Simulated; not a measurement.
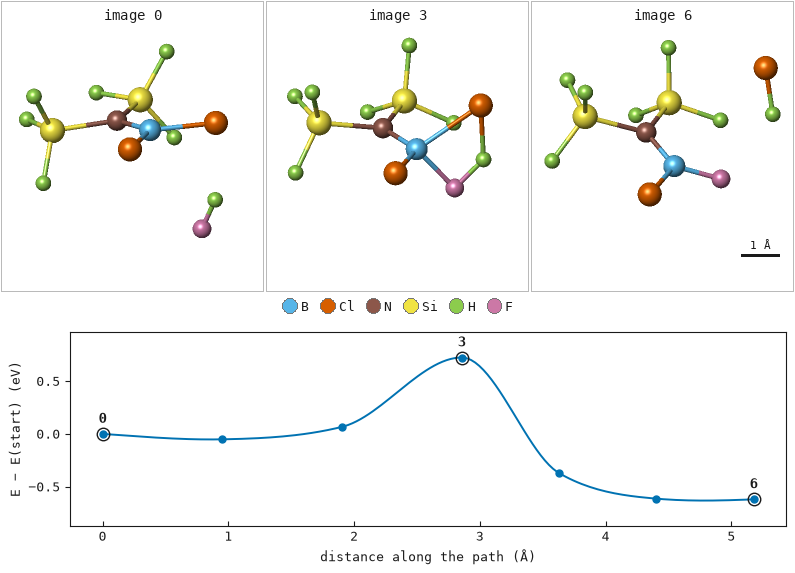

NEB run on BSi2NH7Cl2F, made up of BSi$_{2}$NH$_{6}$Cl$_{2}$ and HF. Images are numbered from 0 (start) to 6 (end). A ball-and-stick model, seen from a free direction.

Computed with RKS PBE0-D4/def2-SVP.

Input file:
```yaml
crystal:
  periodic: [false, false, false]
  atoms:
    - {symbol: B, position_ang: [0.480511, -0.485466, -1.211188]}
    - {symbol: Cl, position_ang: [2.265882, -0.455334, -1.236765]}
    - {symbol: Cl, position_ang: [-0.324236, -0.636468, -2.765838]}
    - {symbol: N, position_ang: [-0.219204, -0.394196, -0.008073]}
    - {symbol: Si, position_ang: [-1.989172, -0.369949, -0.062047]}
    - {symbol: Si, position_ang: [0.669783, -0.285981, 1.518210]}
    - {symbol: H, position_ang: [2.119947, 1.835676, -1.011475]}
    - {symbol: F, position_ang: [1.724068, 2.665115, -0.889607]}
    - {symbol: H, position_ang: [-2.455327, -0.221535, 1.336006]}
    - {symbol: H, position_ang: [-2.495996, -1.643636, -0.624351]}
    - {symbol: H, position_ang: [-2.457917, 0.774933, -0.875068]}
    - {symbol: H, position_ang: [1.515080, 0.929050, 1.536113]}
    - {symbol: H, position_ang: [-0.340634, -0.216541, 2.598286]}
    - {symbol: H, position_ang: [1.507216, -1.495671, 1.695997]}
basis:
  gaussian: {orbitals: def2-SVP}
hamiltonian: {xc: pbe0, dispersion: d4}
neb:
  images: 5
  climbing: true
  max_iterations: 40
  initial_path: idpp
  final_atoms:
    - {symbol: B, position_ang: [0.048862, 0.962156, -1.101325]}
    - {symbol: Cl, position_ang: [3.056385, -1.055277, -1.104187]}
    - {symbol: Cl, position_ang: [-0.885319, 1.002984, -2.601667]}
    - {symbol: N, position_ang: [-0.384067, 0.236715, 0.014730]}
    - {symbol: Si, position_ang: [-1.881617, -0.687760, -0.065975]}
    - {symbol: Si, position_ang: [0.519157, 0.149627, 1.524896]}
    - {symbol: H, position_ang: [2.935756, 0.210909, -1.263216]}
    - {symbol: F, position_ang: [1.184692, 1.664060, -1.103535]}
    - {symbol: H, position_ang: [-2.010614, -1.327414, 1.269494]}
    - {symbol: H, position_ang: [-1.805973, -1.733135, -1.111974]}
    - {symbol: H, position_ang: [-3.041864, 0.202285, -0.302046]}
    - {symbol: H, position_ang: [1.737495, 0.980901, 1.417483]}
    - {symbol: H, position_ang: [-0.344511, 0.656410, 2.621214]}
    - {symbol: H, position_ang: [0.871619, -1.262457, 1.806310]}
```

Run as
```bash
dft run in.yaml --threads 4 --pin off --events-out ev --progress --plain --max-ram 46080MiB --backend cpu
```

Describe the mechanism and the energy profile.

Answer. Breaking: B–Cl (1.79 → 3.62 Å), F–H (0.93 → 2.28 Å). Forming: B–F (3.40 → 1.34 Å), Cl–H (2.31 → 1.28 Å). Relative to the start the highest point is image 3 at +0.72 eV and the end lies at −0.62 eV, but the profile dips to −0.05 eV at image 1 on the way, so an end point isn't at the bottom of its valley along this path. The band converged in 13 iterations. The largest component of the band force went from 5.3 to 0.049 eV/Å. The climbing image converged on the top of the path. The largest force component is 0.27 eV/Å at the start and 0.24 eV/Å at the end; unless such forces sit on atoms held in place, that end is no minimum, and the barrier measured from it can be far off.

Limits of the set-up: the start holds two separate molecules, 2.3 Å apart at their closest, whose relative position is a soft coordinate.

The run took about 15 core-minutes on a shared host.

Hardware used: 4 threads of AMD EPYC 7R13. The machine was shared, and the program was a development build.
